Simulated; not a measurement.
A series of calculations on C₂H₇BClFSi

## 1. Relaxation

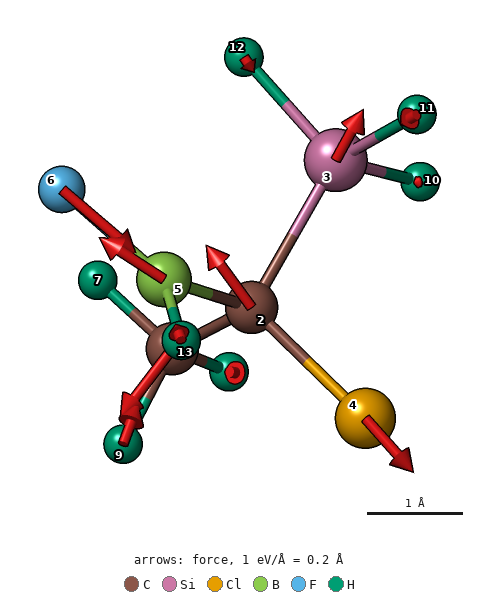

Starting geometry of C₂H₇BClFSi with the computed forces as red arrows. A ball-and-stick model, seen from a free direction.

The run was meant to prepare an end point of a later path (torsion) calculation, from a guessed geometry; whether the relaxed structure still is that end point isn't judged here.

The calculation used RKS PBE0/STO-3G.

The input:
```yaml
crystal:
  periodic: [false, false, false]
  atoms:
    - { symbol: C, position_ang: [-0.9899, -0.1939, -1.05] }
    - { symbol: C, position_ang: [-0.3419, 0.231, 0.2435] }
    - { symbol: Si, position_ang: [0.7805, -1.1404, 0.7786] }
    - { symbol: Cl, position_ang: [-1.4849, 0.4978, 1.5157] }
    - { symbol: B, position_ang: [0.5118, 1.5674, 0.0386] }
    - { symbol: F, position_ang: [1.562, 1.655, -0.9342] }
    - { symbol: H, position_ang: [-0.2717, -0.3267, -1.8684] }
    - { symbol: H, position_ang: [-1.5981, -1.0578, -0.9277] }
    - { symbol: H, position_ang: [-1.7241, 0.6779, -1.3429] }
    - { symbol: H, position_ang: [0.042, -2.3745, 1.0192] }
    - { symbol: H, position_ang: [1.4586, -0.7645, 2.075] }
    - { symbol: H, position_ang: [1.8534, -1.3649, -0.2238] }
    - { symbol: H, position_ang: [0.2228, 2.5587, 0.6912] }
basis:
  gaussian: { orbitals: STO-3G }
hamiltonian:
  xc: pbe0
relax:
  f_tol: 0.015
  max_steps: 40
output:
  orbitals: {}
```

Command:
```bash
dft run input.yaml --threads 1 --pin off --max-ram 2048MiB --backend cpu --events-out ev --progress --plain --runs-dir out
```

> Is this structure relaxed? If not, where do the atoms go?

It isn't relaxed: the largest force vector, on F6, is 5.18 eV/Å. The final displacements follow the starting forces only in part (cosine between the two patterns 0.31). F6 moves most after the best rigid fit: 1.59 Å. By element the largest moves are F 1.59 Å, H 1.22 Å, Cl 0.29 Å, C 0.20 Å, Si 0.13 Å, B 0.07 Å. Some distances before and after: C2–Cl4 1.731 → 1.892 Å, B5–F6 1.434 → 1.309 Å, C1–H9 1.177 → 1.098 Å, Si3–H11 1.511 → 1.441 Å. Bond angles that change, for instance: Cl4–C2–B5 108.5° → 93.1°, Si3–C2–B5 109.4° → 116.2°, C1–C2–Si3 107.4° → 113.6°. Among other motions, groups turn about C2–B5 by about 80°. After 22 accepted moves (24 points after the start) the energy has fallen by 1.114 eV. Largest force component: 3.8 eV/Å at the start, 0.012 eV/Å at the end. The line search rejected the trial steps at points 8, 13 of the run, counted from 0. The run took 96 s on 1 thread of Intel(R) Xeon(R) 6975P-C (Granite Rapids), with other jobs on the host, peak memory 0.2 GiB.

Limits of the set-up: STO-3G is a minimal basis, so the numbers are rough.

## 2. Relaxation

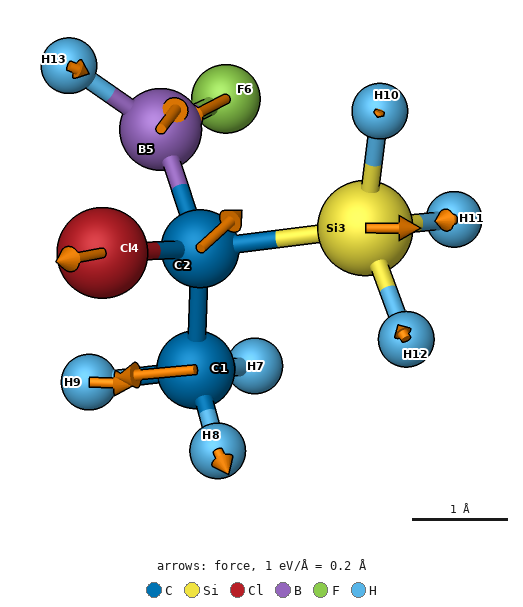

Starting geometry of C2H7BClFSi with the computed forces as orange arrows. The picture is a ball-and-stick view, seen at a tilt.

The run was meant to prepare an end point of a later path (torsion) calculation, from a guessed geometry; whether the relaxed structure still is that end point isn't judged here.

These are results of an electronic-structure code, RKS PBE0/STO-3G, not measurements.

The input:
```yaml
crystal:
  periodic: [false, false, false]
  atoms:
    - { symbol: C, position_ang: [-0.9899, -0.1939, -1.05] }
    - { symbol: C, position_ang: [-0.3419, 0.231, 0.2435] }
    - { symbol: Si, position_ang: [0.7805, -1.1404, 0.7786] }
    - { symbol: Cl, position_ang: [-1.4849, 0.4978, 1.5157] }
    - { symbol: B, position_ang: [0.5118, 1.5674, 0.0386] }
    - { symbol: F, position_ang: [1.562, 1.655, -0.9342] }
    - { symbol: H, position_ang: [-0.2717, -0.3267, -1.8684] }
    - { symbol: H, position_ang: [-1.5981, -1.0578, -0.9277] }
    - { symbol: H, position_ang: [-1.7241, 0.6779, -1.3429] }
    - { symbol: H, position_ang: [1.48269, -0.80781, 2.01253] }
    - { symbol: H, position_ang: [1.82876, -1.38123, -0.28203] }
    - { symbol: H, position_ang: [0.0241, -2.40879, 0.93787] }
    - { symbol: H, position_ang: [0.2228, 2.5587, 0.6912] }
basis:
  gaussian: { orbitals: STO-3G }
hamiltonian:
  xc: pbe0
relax:
  f_tol: 0.015
  max_steps: 40
```

Run as
```bash
dft run input.yaml --threads 1 --pin off --max-ram 2048MiB --backend cpu --events-out ev --progress --plain --runs-dir out
```

Question: Is this structure relaxed? If not, where do the atoms go?

Answer: It isn't relaxed: the largest force vector, on F6, is 5.19 eV/Å. The final displacements follow the starting forces only in part (cosine between the two patterns 0.31). F6 moves most after the best rigid fit: 1.59 Å. By element the largest moves are F 1.59 Å, H 1.24 Å, Cl 0.28 Å, C 0.21 Å, Si 0.11 Å, B 0.06 Å. Some distances before and after: C2–Cl4 1.731 → 1.891 Å, B5–F6 1.434 → 1.309 Å, C1–H9 1.177 → 1.098 Å, Si3–H11 1.511 → 1.444 Å. Among the angles between lasting bonds that change: Cl4–C2–B5 108.5° → 93.1°, Si3–C2–B5 109.4° → 116.2°, C1–C2–Si3 107.4° → 113.6°. Among other motions, groups turn about C2–B5 by about 80°. After 23 accepted moves (27 points after the start) the energy has fallen by 25.5 kcal/mol. The largest force component goes from 3.8 to 0.011 eV/Å. The line search rejected the trial steps at points 9, 12, 15, 23 of the run, counted from 0.

Limits of the set-up: STO-3G is a minimal basis, so the numbers are rough.

## 3. Path

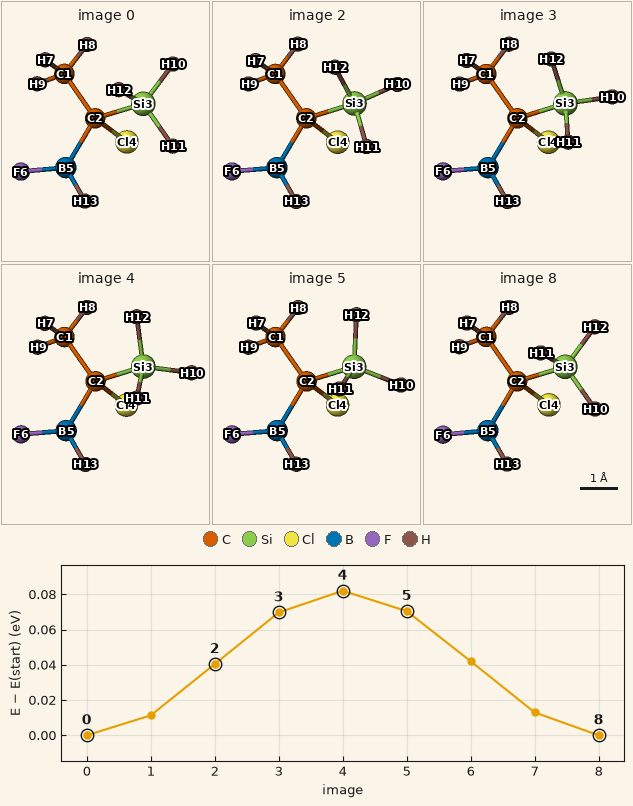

A search for the minimum-energy path of C2H7BClFSi by the nudged elastic band. Images are numbered from 0 (start) to 8 (end). A ball-and-stick model, seen at a tilt.

These are results of RKS PBE0/STO-3G, not measurements. Settings: 7 movable images; climbing image; force threshold 0.03 eV/Å; iteration limit 52; starting path by image-dependent pair potential.

Question: Describe the mechanism and the energy profile.

Answer: The barrier is about 0.082 eV in both directions, with image 4 at the top; the ends have the same energy. The motion is a rotation about the C2–Si3 bond by about 120°. No bond forms or breaks between the ends. The band converged in 5 iterations. The largest component of the band force went from 1.5 to 0.024 eV/Å. The climbing image converged on the top of the path. Its vibrational analysis gives one imaginary mode (132i cm⁻¹), as a transition state must have.

Limits of the set-up: STO-3G is a minimal basis, so the numbers are rough.
